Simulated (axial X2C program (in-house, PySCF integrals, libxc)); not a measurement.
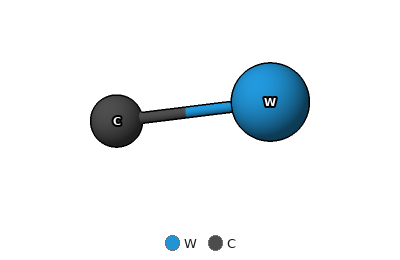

Fig. 1: The molecule at the reference distance of 1.712 Å.

Relativistic diatomic calculation, with input and output: WC⁻

WC⁻, single determinant with Ω = 3/2. Computed at this level: HF, two-component X2C with atomic mean-field Coulomb and Gaunt terms, W dyall-acv3z, C dyall-av3z (cores contracted) (axial X2C program (in-house, PySCF integrals, libxc)).

### The input
```
{"zs": [74, 6], "q": -1, "bas": ["dyall-acv3z", "dyall-av3z"], "levels": ["PBE0", "HF", "B97-3"], "cc": true, "r0": 1.87, "thr": -1.0, "nmax": 90, "npts": 10, "nst": 2, "ntry": 6}
```

The line is the task of a batch: nuclear charges, charge, bases, the levels to run, a first guess of the distance and further settings. This report covers HF with spin-orbit coupling. The log is that of the reference distance 1.712 Å.

The run was one of a batch that the task file lists, launched with:
```bash
python <driver script> task.json out
```

### The program's output
```
two-component X2C + atomic mean field  HF
basis functions 252  fitting functions 1232  grid points 5078
iter        total energy     max residual
   1     -16174.848547771     9.49e-01
   2     -16174.892457469     1.51e-02
   3     -16174.895342220     1.56e-02
   4     -16174.897581998     4.42e-03
   5     -16174.898738081     4.54e-03
   6     -16174.899833457     4.29e-03
   7     -16174.900880945     4.65e-03
   8     -16174.902053802     4.48e-03
   9     -16174.903405123     4.43e-03
  10     -16174.904956008     4.06e-03
  11     -16174.906769951     4.05e-03
  12     -16174.908102730     3.70e-03
  13     -16174.909875325     3.27e-03
  14     -16174.910575484     4.06e-03
  15     -16174.910033566     4.21e-03
  16     -16174.909762239     4.31e-03
  17     -16174.909595820     4.49e-03
  18     -16174.908335544     4.63e-03
  19     -16174.907807649     4.79e-03
  20     -16174.911234439     3.60e-03
  21     -16174.912843822     2.03e-03
  22     -16174.911505698     2.57e-03
  23     -16174.912074086     2.49e-03
  24     -16174.911936075     2.41e-03
  25     -16174.911992690     2.47e-03
  26     -16174.911970522     2.49e-03
  27     -16174.911931088     2.52e-03
  28     -16174.911876974     2.54e-03
  29     -16174.913414085     2.08e-03
  30     -16174.914271451     2.19e-03
  31     -16174.915118076     2.29e-03
  32     -16174.915683773     2.30e-03
  33     -16174.916693159     2.36e-03
  34     -16174.917814350     2.31e-03
  35     -16174.918730236     2.14e-03
  36     -16174.919062836     1.87e-03
  37     -16174.919729161     1.55e-03
  38     -16174.919900574     1.31e-03
  39     -16174.920082240     1.04e-03
  40     -16174.920206840     7.99e-04
  41     -16174.920316351     5.57e-04
  42     -16174.920367980     4.22e-04
  43     -16174.920408970     3.52e-04
  44     -16174.920434700     2.45e-04
  45     -16174.920451363     1.94e-04
  46     -16174.920461829     1.54e-04
  47     -16174.920468963     1.21e-04
  48     -16174.920472333     1.04e-04
  49     -16174.920474391     8.40e-05
  50     -16174.920475607     6.75e-05
  51     -16174.920476416     5.02e-05
  52     -16174.920476926     4.09e-05
  53     -16174.920477292     3.97e-05
  54     -16174.920477639     3.14e-05
  55     -16174.920477823     2.19e-05
  56     -16174.920477962     1.59e-05
  57     -16174.920478027     1.17e-05
  58     -16174.920478075     9.23e-06
  59     -16174.920478098     7.03e-06
  60     -16174.920478112     5.25e-06
  61     -16174.920478118     3.75e-06
  62     -16174.920478121     2.51e-06
  63     -16174.920478122     1.82e-06
converged
one-electron -22474.52934558  Coulomb 6505.14903290  exact exchange -328.77156889  xc functional 0.00000000  nuclear repulsion 137.23988414  atomic mean-field constant -14.00848070
correlated 11  virtual 335  natural virtual 90  E(MP2) -0.307755454  MP2 remainder -0.019559585
iter   CCSD correlation   residual
   1     -0.272839353   2.33e-01
   2     -0.291344329   1.34e-01
   3     -0.308687907   9.01e-02
   4     -0.317151117   5.10e-02
   5     -0.320626077   2.89e-02
   6     -0.321536150   1.71e-02
   7     -0.321860118   9.50e-03
   8     -0.321778833   5.38e-03
   9     -0.321656075   3.01e-03
  10     -0.321731524   1.48e-03
  11     -0.321697629   7.73e-04
  12     -0.321711766   3.90e-04
  13     -0.321698723   2.25e-04
  14     -0.321689841   1.36e-04
  15     -0.321683666   7.92e-05
  16     -0.321679994   4.44e-05
  17     -0.321679294   2.67e-05
  18     -0.321679431   1.79e-05
  19     -0.321679137   1.17e-05
  20     -0.321679343   7.21e-06
  21     -0.321679121   4.31e-06
  22     -0.321679074   2.71e-06
  23     -0.321678992   1.63e-06
  24     -0.321678956   1.01e-06
  25     -0.321678946   6.56e-07
(T) -0.023973073192724004  T1 0.1784  D1 0.4041  max T2 0.076
```

### The points of the curve

| R (Å) | E (hartree) | dipole (D; origin at the first atom, positive when the second is positive) | highest filled (eV) | lowest empty (eV) |
| --- | --- | --- | --- | --- |
| 1.609 | −16174.905101 | −2.55 | −1.60 | 2.14 |
| 1.661 | −16174.914201 | −2.52 | −1.53 | 2.14 |
| 1.712 | −16174.920478 | −2.34 | −1.44 | 2.14 |
| 1.772 | −16174.925382 | −2.11 | −1.34 | 2.14 |
| 1.832 | −16174.928288 | −1.93 | −1.25 | 2.14 |

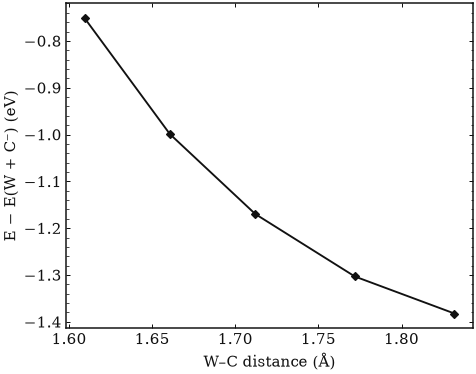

Fig. 2: Energy at 5 bond lengths, for one set of occupations held fixed; the line joins the points. The lowest point is at 1.83 Å, the end of the range, so no minimum is bracketed. The lowest point lies 1.38 eV below W + C⁻.

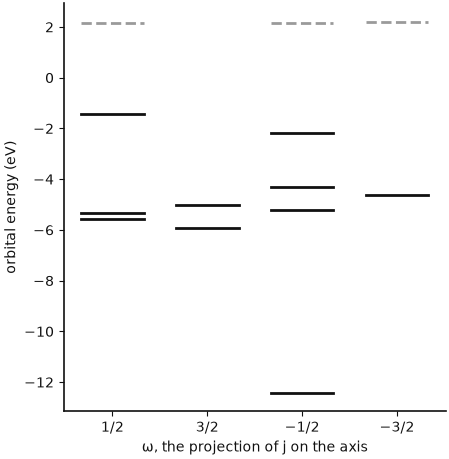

Fig. 3: Orbital energies near the frontier at 1.71 Å, filled (solid) and empty (dashed). The highest filled spinor (1/2; 34 % W p, 33 % W s) lies at −1.44 eV, the lowest empty one (1/2; 99 % W p) at 2.14 eV.

### Summary

| quantity | value |
| --- | --- |
| outcome | converged |
| hardware | 1 thread of Arm Neoverse V1, 24 GiB of memory available, shared host |
| wall time | 18 s |

### Notes

Hartree–Fock lacks correlation, so it usually binds too weakly. To bear in mind: 5 of the 10 points asked for were kept.
